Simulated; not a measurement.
# Ga(1−x)Al(x)N (zinc blende start): ordered cells across the composition range, part 2 of 2

Aim: how do volume, mixing energy and zone-centre response change with x in Ga(1−x)Al(x)N (zinc blende start)?

DFT LDA, scalar-relativistic, plane waves, PAW; PAW set soft_1.

So far, highest mode at the zone centre of this cell (no LO-TO term) (cm⁻¹): step 4 (zone-centre modes of the member: x = 0) 689. The relaxed cell has a = 4.342 Å (conventional setting).

**6. A member of the series: x = 1**

The relaxation for x = 1 is finished with tight tolerances.

input.yaml

```yaml
crystal:
  lattice:
    - [4.3421182342, 0.0, 0.0]
    - [0.0, 4.3421182342, 0.0]
    - [0.0, 0.0, 4.3421182342]
  atoms:
    - { symbol: "N", position: [0.25, 0.25, 0.25] }
    - { symbol: "N", position: [0.75, 0.75, 0.25] }
    - { symbol: "N", position: [0.75, 0.25, 0.75] }
    - { symbol: "N", position: [0.25, 0.75, 0.75] }
    - { symbol: Al, position: [0.0, 0.0, 0.0] }
    - { symbol: Al, position: [0.5, 0.5, 0.0] }
    - { symbol: Al, position: [0.5, 0.0, 0.5] }
    - { symbol: Al, position: [0.0, 0.5, 0.5] }
kpoints:
  mp_grid: { grid: [6, 6, 6] }
hamiltonian:
  xc: lda
  pseudopotentials: { kind: paw, paw: { folder: soft_1 }, xc_functional: pbe }
scf:
  occupations: { method: fixed }
output:
  forces: true
  stress: true
  eigenvalues: true
relax:
  adjacent_minimum: "off"
  f_tol: 0.001
  max_steps: 60
  cell: { stress_tol: 0.01 }
```

Started as:

```bash
dft run input.yaml --threads 4 --pin off --max-ram 16384MiB --backend cpu --events-out ev --progress --plain --runs-dir out
```

Numbers of over 12 decimals in the logs are rounded to 6 here.

Output:

```text
[...]
Crystal: 8 atoms, lattice volume = 81.866 Å³
Basis set: ecut = 420 eV, 1575 PW (Γ)
Bands: 24, of which v1, the nominal top of the filled ones, is band 16 counted from 1 (15 counted from 0)
Symmetry: 96 space group operations
[...]
k-points: 20 of 216 (time reversal used)
[...]
- [0.0, 4.3421182342, 0.0]
    - [0.0, 0.0, 4.3421182342]
  atoms:
    - { symbol: N, position: [0.25, 0.25, 0.25] }
    - { symbol: N, position: [0.750000, 0.750000, 0.25] }
    - { symbol: N, position: [0.750000, 0.25, 0.750000] }
    - { symbol: N, position: [0.25, 0.750000, 0.750000] }
    - { symbol: Al, position: [0.0, 0.0, 0.0] }
    - { symbol: Al, position: [0.5, 0.5, 0.0] }
    - { symbol: Al, position: [0.5, 0.0, 0.5] }
    - { symbol: Al, position: [0.0, 0.5, 0.5] }
[key lines of the parts left out:]
SCF converged after 5 iterations
Free energy (F): -3559.245021 eV
Fermi energy:    6.855410 eV
P = ⅓ Tr σ = -0.0031 GPa (-0.031 kbar)
```

Wall time 2.5 s (4 threads of Arm Neoverse V1, shared host); peak memory 0.33 GiB.

Little changed from the start: no atom moved by 0.005 Å and no cell edge by 0.1 %.

The forces vanish by symmetry.

**7. Modes of this member: x = 1**

The zone-centre modes follow for x = 1, with the response to a field. This cell is a multiple of the primitive cell of the parent lattice, whose zone-edge modes fold onto its centre.

Changes to input.yaml since step 6:

```diff
@@ -22,9 +22,6 @@
 output:
-  forces: true
-  stress: true
   eigenvalues: true
-relax:
-  adjacent_minimum: "off"
-  f_tol: 0.001
-  max_steps: 60
-  cell: { stress_tol: 0.01 }
+phonons:
+  method: dfpt
+  dielectric: true
+  rigid_motions: translations
```

Output:

```text
[...]
Crystal: 8 atoms, lattice volume = 81.866 Å³
Basis set: ecut = 420 eV, 1575 PW (Γ), exchange–correlation on 60×60×60 points (8 copies of the dense FFT grid, shifted against one another)
Bands: 24, of which v1, the nominal top of the filled ones, is band 16 counted from 1 (15 counted from 0)
Symmetry: 96 space group operations
k-points: 68 of 216 (irreducible under 2 space group operations, time reversal used)
[...]
optical modes at Γ + LO–TO along q̂ = [1.0000, 0.0000, 0.0000]:
      ω (cm⁻¹)  modes    IR ((D/Å)²/amu)
[...]
optical modes at Γ + LO–TO along q̂ = [0.0000, 1.0000, 0.0000]:
      ω (cm⁻¹)  modes    IR ((D/Å)²/amu)
[...]
optical modes at Γ + LO–TO along q̂ = [0.0000, 0.0000, 1.0000]:
      ω (cm⁻¹)  modes    IR ((D/Å)²/amu)
[...]
664.95      2           129.5673
        669.00      6             0.0000
        718.94      3             0.0000
        902.20      1            64.7837
[key lines of the parts left out:]
SCF converged after 9 iterations
Free energy (F): -3559.245021 eV
Fermi energy:    6.855410 eV
```

Elapsed: 26 s, on 4 threads; peak memory 0.79 GiB; 98 s of CPU time.

Without the LO-TO term. Patterns of degenerate modes are one choice out of their space. Modes at Γ, with each element's share of the kinetic energy:

```csv
mode,frequency (cm⁻¹),N %,Al %
1,0.0,34,66
2,0.0,34,66
3,0.0,34,66
4,337.9,20,80
5,337.9,20,80
6,337.9,20,80
7,337.9,20,80
8,337.9,20,80
9,337.9,20,80
10,591.1,0,100
11,591.1,0,100
12,591.1,0,100
13,665.0,66,34
14,665.0,66,34
15,665.0,66,34
16,669.0,80,20
17,669.0,80,20
18,669.0,80,20
19,669.0,80,20
20,669.0,80,20
21,669.0,80,20
22,718.9,100,0
23,718.9,100,0
24,718.9,100,0
```

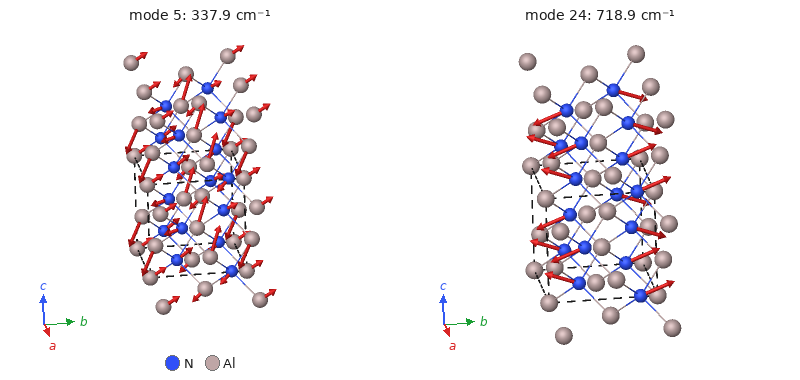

Displacement patterns of modes 5 and 24 at Γ; arrows are exaggerated. Bonds to atoms that aren't drawn are left out. 2×1×2 cells are drawn. Some periodic images of atoms are drawn too.

Levels of the cell without the LO-TO term. Lines of the infrared spectrum (strongest = 100):

```csv
position (cm⁻¹),relative intensity
338,0.0
591,0.0
665,100
669,0.0
719,0.0
```

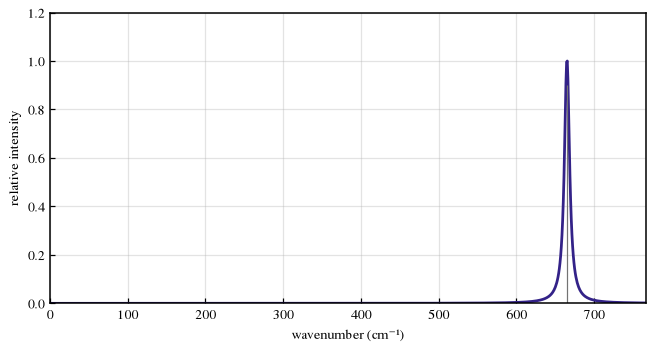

The infrared spectrum, broadened with Lorentzians of width 8 cm⁻¹; bars mark the lines.

Without the field, and with the three translations set apart, the lowest mode of the cell is real, 338 cm⁻¹, and the highest lies at 718.9 cm⁻¹.

**8. First relaxation: x = 0.5**

The cell for x = 0.5 and its atoms are relaxed from a typed start.

System of this step: AlGaN2. It takes space group P-4m2 (No. 115, tetragonal). Conventional cell: a = 3.140 Å, b = 3.140 Å, c = 4.440 Å, α = 90.00°, β = 90.00°, γ = 90.00°. N has 2 Al at 1.92 Å and 2 Ga at 1.92 Å nearest. Nearest to Al lie 4 N at 1.92 Å. Nearest to Ga lie 4 N at 1.92 Å. Farther neighbours and most contacts between anions are not listed.

input.yaml

```yaml
crystal:
  lattice:
    - [4.44, 0.0, 0.0]
    - [0.0, 4.44, 0.0]
    - [0.0, 0.0, 4.44]
  atoms:
    - { symbol: "N", position: [0.25, 0.25, 0.25] }
    - { symbol: "N", position: [0.75, 0.75, 0.25] }
    - { symbol: "N", position: [0.75, 0.25, 0.75] }
    - { symbol: "N", position: [0.25, 0.75, 0.75] }
    - { symbol: Al, position: [0.0, 0.0, 0.0] }
    - { symbol: Al, position: [0.5, 0.5, 0.0] }
    - { symbol: Ga, position: [0.5, 0.0, 0.5] }
    - { symbol: Ga, position: [0.0, 0.5, 0.5] }
kpoints:
  mp_grid: { grid: [6, 6, 6] }
hamiltonian:
  xc: lda
  pseudopotentials: { kind: paw, paw: { folder: soft_1 }, xc_functional: pbe }
scf:
  occupations: { method: gaussian, width: 0.02 }
output:
  forces: true
  stress: true
  eigenvalues: true
relax:
  adjacent_minimum: "off"
  f_tol: 0.004
  max_steps: 80
  cell: { stress_tol: 0.04 }
```

Output:

```text
[...]
Crystal: 8 atoms, lattice volume = 87.528 Å³
Basis set: ecut = 420 eV, 1743 PW (Γ)
Bands: 34, of which v1, the nominal top of the filled ones, is band 26 counted from 1 (25 counted from 0)
Symmetry: 16 space group operations
[...]
k-points: 40 of 216 (time reversal used)
[...]
- [4.405297, 0, 0]
    - [0, 4.405297, 0]
    - [0, 0, 4.384676]
  atoms:
    - { symbol: N, position: [0.25, 0.25, 0.240063] }
    - { symbol: N, position: [0.75, 0.75, 0.240063] }
    - { symbol: N, position: [0.75, 0.25, 0.759937] }
    - { symbol: N, position: [0.25, 0.75, 0.759937] }
    - { symbol: Al, position: [0, 0, 2.930276141852714e-19] }
    - { symbol: Al, position: [0.5, 0.5, 2.930276141852714e-19] }
    - { symbol: Ga, position: [0.5, 0, 0.5] }
    - { symbol: Ga, position: [0, 0.5, 0.5] }
[key lines of the parts left out:]
SCF converged after 4 iterations
Free energy (F): -9943.791165 eV
Fermi energy:    9.936905 eV
P = ⅓ Tr σ = -0.0120 GPa (-0.120 kbar)
```

The job ended after 24 s (4 threads; peak memory 0.42 GiB; 92 s of CPU time).

The steps of the relaxation:

```csv
step,energy less that of the first step (eV),largest force component (eV/Å),pressure (GPa),volume (Å³)
1,0.0000,1.0476,-5.15,87.53
2,-0.1055,0.5180,-2.57,86.25
3,-0.1395,0.0221,0.26,85.03
4,-0.1394,0.0024,0.01,85.13
5*,-0.1345,0.0028,-0.10,85.13
6,-0.1346,0.0004,-0.01,85.09
7*,-0.1345,0.0004,-0.01,85.09
```

Relaxation steps marked * repeat the geometry before them on a plane-wave basis chosen anew for their cell, so energy and pressure can jump there.

Forces are held to the 16 operations that the run works with; a distortion that breaks them can't arise in this run.

```csv
cell as run,before,after,change
a (Å),4.440,4.405,-0.8 %
b (Å),4.440,4.405,-0.8 %
c (Å),4.440,4.385,-1.2 %
volume (Å³/atom),10.94,10.64,-2.8 %
```

The atoms that moved most (Å, as changes of fractional coordinates times the final cell):

```csv
atom,dx,dy,dz,length
N1,0.000,0.000,-0.044,0.044
N2,0.000,0.000,-0.044,0.044
N3,0.000,0.000,0.044,0.044
N4,0.000,0.000,0.044,0.044
```

Final coordinates:

```cif
data_structure
_symmetry_space_group_name_H-M 'P 1'
_symmetry_Int_Tables_number 1
_cell_length_a 4.4053
_cell_length_b 4.4053
_cell_length_c 4.3847
_cell_angle_alpha 90.000
_cell_angle_beta 90.000
_cell_angle_gamma 90.000
_cell_volume 85.09
loop_
_atom_site_label
_atom_site_type_symbol
_atom_site_fract_x
_atom_site_fract_y
_atom_site_fract_z
_atom_site_occupancy
N1 N 0.25000 0.25000 0.24006 1
N2 N 0.75000 0.75000 0.24006 1
N3 N 0.75000 0.25000 0.75994 1
N4 N 0.25000 0.75000 0.75994 1
Al5 Al 0.00000 0.00000 0.00000 1
Al6 Al 0.50000 0.50000 0.00000 1
Ga7 Ga 0.50000 0.00000 0.50000 1
Ga8 Ga 0.00000 0.50000 0.50000 1
```

The relaxation ends at 10.64 Å³/atom.

**9. A member of the series: x = 0.5**

The relaxation for x = 0.5 is finished with tight tolerances.

input.yaml, the sections that differ from step 8:

```yaml
crystal:
  lattice:
    - [4.4052970921, 0.0, 0.0]
    - [0.0, 4.4052970921, 0.0]
    - [0.0, 0.0, 4.3846764434]
  atoms:
    - { symbol: "N", position: [0.25, 0.25, 0.2400628384] }
    - { symbol: "N", position: [0.75, 0.75, 0.2400628384] }
    - { symbol: "N", position: [0.75, 0.25, 0.7599371616] }
    - { symbol: "N", position: [0.25, 0.75, 0.7599371616] }
    - { symbol: Al, position: [0.0, 0.0, 0.0] }
    - { symbol: Al, position: [0.5, 0.5, 0.0] }
    - { symbol: Ga, position: [0.5, 0.0, 0.5] }
    - { symbol: Ga, position: [0.0, 0.5, 0.5] }
scf:
  occupations: { method: fixed }
relax:
  adjacent_minimum: "off"
  f_tol: 0.001
  max_steps: 60
  cell: { stress_tol: 0.01 }
# kpoints, hamiltonian, output: as in step 8
```

Output:

```text
[...]
Crystal: 8 atoms, lattice volume = 85.092 Å³
Basis set: ecut = 420 eV, 1703 PW (Γ)
Bands: 34, of which v1, the nominal top of the filled ones, is band 26 counted from 1 (25 counted from 0)
Symmetry: 16 space group operations
[...]
k-points: 40 of 216 (time reversal used)
[...]
- [4.405386, 0.0, 0.0]
    - [0, 4.405386, 0]
    - [0.0, 0, 4.384360]
  atoms:
    - { symbol: N, position: [0.25, 0.25, 0.240061] }
    - { symbol: N, position: [0.75, 0.75, 0.240061] }
    - { symbol: N, position: [0.75, 0.25, 0.759939] }
    - { symbol: N, position: [0.25, 0.75, 0.759939] }
    - { symbol: Al, position: [0, 0, 0] }
    - { symbol: Al, position: [0.5, 0.5, 0] }
    - { symbol: Ga, position: [0.5, 0, 0.500000] }
    - { symbol: Ga, position: [0, 0.5, 0.500000] }
[key lines of the parts left out:]
SCF converged after 4 iterations
Free energy (F): -9943.791169 eV
Fermi energy:    8.408450 eV
P = ⅓ Tr σ = -0.0054 GPa (-0.054 kbar)
```

Wall time 10 s (4 threads); peak memory 0.41 GiB; 39 s of CPU time.

Little changed from the start: no atom moved by 0.005 Å and no cell edge by 0.1 %.

The largest force component left is 0.34 meV/Å.

**10. Modes of this member: x = 0.5**

The zone-centre modes follow for x = 0.5, with the response to a field. This cell is a multiple of the primitive cell of the parent lattice, whose zone-edge modes fold onto its centre.

input.yaml, the sections that differ from step 9:

```yaml
crystal:
  lattice:
    - [4.4053855732, 0.0, 0.0]
    - [0.0, 4.4053855732, 0.0]
    - [0.0, 0.0, 4.3843598532]
  atoms:
    - { symbol: "N", position: [0.25, 0.25, 0.240060934] }
    - { symbol: "N", position: [0.75, 0.75, 0.240060934] }
    - { symbol: "N", position: [0.75, 0.25, 0.759939066] }
    - { symbol: "N", position: [0.25, 0.75, 0.759939066] }
    - { symbol: Al, position: [0.0, 0.0, 0.0] }
    - { symbol: Al, position: [0.5, 0.5, 0.0] }
    - { symbol: Ga, position: [0.5, 0.0, 0.5] }
    - { symbol: Ga, position: [0.0, 0.5, 0.5] }
output:
  eigenvalues: true
phonons:
  method: dfpt
  dielectric: true
  rigid_motions: translations
# kpoints, hamiltonian, scf: as in step 9
# relax: removed
```

Output:

```text
[...]
Crystal: 8 atoms, lattice volume = 85.089 Å³
Basis set: ecut = 420 eV, 1703 PW (Γ), exchange–correlation on 60×60×60 points (8 copies of the dense FFT grid, shifted against one another)
Bands: 34, of which v1, the nominal top of the filled ones, is band 26 counted from 1 (25 counted from 0)
Symmetry: 16 space group operations
k-points: 112 of 216 (irreducible under 1 space group operation, time reversal used)
[...]
ω (cm⁻¹)  modes    IR ((D/Å)²/amu)
[...]
optical modes at Γ + LO–TO along q̂ = [0.0000, 1.0000, 0.0000]:
      ω (cm⁻¹)  modes    IR ((D/Å)²/amu)
[...]
optical modes at Γ + LO–TO along q̂ = [0.0000, 0.0000, 1.0000]:
      ω (cm⁻¹)  modes    IR ((D/Å)²/amu)
[...]
693.42      1             0.0000
        704.27      1             0.0000
        715.47      1             0.0000
        829.08      1            59.6811
[key lines of the parts left out:]
SCF converged after 11 iterations
Free energy (F): -9943.791170 eV
Fermi energy:    8.408451 eV
```

Run time: 1.9 min. Hardware: 4 threads; peak memory 1.6 GiB; 7.3 min of CPU time.

Without the LO-TO term. Patterns of degenerate modes are one choice out of their space. The modes at Γ (shares of kinetic energy by element, %):

```csv
mode,frequency (cm⁻¹),N %,Al %,Ga %
1,0.0,22,22,56
2,0.0,22,22,56
3,0.0,22,22,56
4,194.9,7,0,93
5,231.2,8,11,81
6,231.2,8,11,81
7,258.4,18,47,35
8,258.4,18,47,35
9,331.9,19,81,0
10,444.0,19,38,43
11,491.6,16,66,18
12,491.6,16,66,18
13,584.1,87,4,9
14,584.1,87,4,9
15,607.0,93,0,7
16,629.9,59,41,1
17,651.5,76,23,1
18,651.5,76,23,1
19,674.7,81,19,0
20,680.5,73,27,0
21,680.5,73,27,0
22,693.4,100,0,0
23,704.3,100,0,0
24,715.5,100,0,0
```

Levels of the cell without the LO-TO term. Infrared lines, with heights relative to the strongest:

```csv
position (cm⁻¹),relative intensity
195,0.0
231,0.0
258,1.1
332,0.0
444,5.8
492,0.0
584,100
607,0.0
630,79
652,0.0
675,0.0
680,63
693,0.0
704,0.0
716,0.0
```

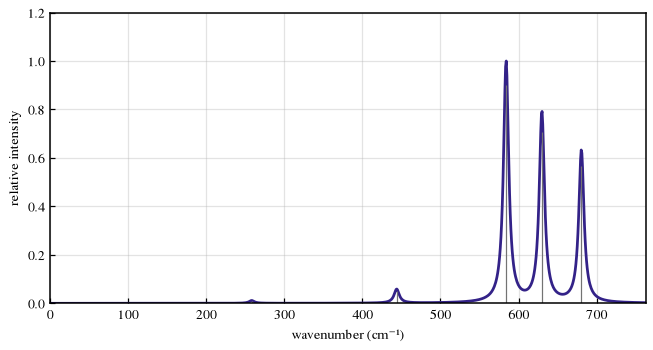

The infrared spectrum, broadened with Lorentzians of width 8 cm⁻¹; bars mark the lines.

Without the field, and with the three translations set apart, the lowest mode of the cell is real, 195 cm⁻¹, and the highest lies at 715.5 cm⁻¹.

The log warns of the k mesh: “the force constants stand on the 6×6×6 k-mesh, whose period is 13.62 times the interband length at k = (0.0000, 0.0000, 0.0000), direct gap 3.058 eV, under 14: take them and everything formed from them as unconverged”. So the frequencies of this run count as unconverged too.

**11. The series together**

The members are set side by side, also those not shown above.

One ordering for each x; the mixing energy is counted from the straight line between the two end members. Cells along the composition range:

```csv
x,space group,mixing energy (meV/atom),volume (Å³/atom),first cell vector (Å),third cell vector (Å),gap on mesh (eV)
0,F-43m,0,11.05,4.455,4.455,1.961
0.25,P-43m,1,10.84,4.427,4.427,2.561
0.5,P-4m2,0.86,10.64,4.405,4.384,3.058
0.75,P-43m,0.25,10.43,4.37,4.37,3.379
1,F-43m,0,10.23,4.342,4.342,3.25
```

Levels at the zone centre of the cell, translations apart; modes folded in from the zone edge are among them, so a column need not follow one mode; no LO-TO term but where the field is named. The axis is the Cartesian z axis of the cell. Zone-centre values along the composition range:

```csv
x,lowest level (cm⁻¹),highest level (cm⁻¹),IR-weighted mean mode (cm⁻¹),ε∞ along the axis,"ε∞ across the axis, mean",ε0 along the axis,"ε0 across the axis, mean","largest Born charge in size, a third of the trace (e)","top mode with the field, highest of q along x, y and z (cm⁻¹)"
0,193.3,688.6,552.5,5.757,5.757,10.09,10.09,2.632,731.4
0.25,194.2,708.9,587.8,5.378,5.378,9.544,9.544,2.604,788
0.5,194.9,715.5,618.3,5.061,5.079,9.139,9.074,2.576,830.4
0.75,248.4,717.2,644.1,4.802,4.802,8.704,8.704,2.568,867.1
1,337.9,718.9,665,4.539,4.539,8.357,8.357,2.544,902.2
```

**12. Outcome**

```yaml
members: 5
highest_level_no_lo_to_term_x_0: 688.6 cm⁻¹
highest_level_no_lo_to_term_x_1: 718.9 cm⁻¹
```

**Reading.** The volume departs from the straight line between the end members by at most -0.07 %, at x = 0.5. The mixing energy is largest in size at x = 0.25, +1.0 meV/atom. The gap on the mesh runs between 1.96 and 3.38 eV, at a semilocal level and read in the zone of the supercell. A cell of 8 atoms repeats one ordering, while a real alloy is disordered, so its lines broaden and gaps and mixing energies differ. With the field response the log warns that the k mesh is coarse for the force constants too, so the frequencies are to be taken as unconverged. These are harmonic frequencies at zero temperature: anharmonic shifts, linewidths and thermal expansion are left out. The PAW files were made for PBE; the program adapts parts of them to the functional of the run, but their partial waves stay those of PBE, an approximation that was not tested in this session.

[Logs are printed without paths, hosts, clocks, repeated set-up lines and the standing remarks that a program may print on its own settings, such as how far it seeks lower states.]

[Hosts, paths, dates, database ids (printed as entryN), source tags and the programs' standing remarks are cut or masked in the printed files.]
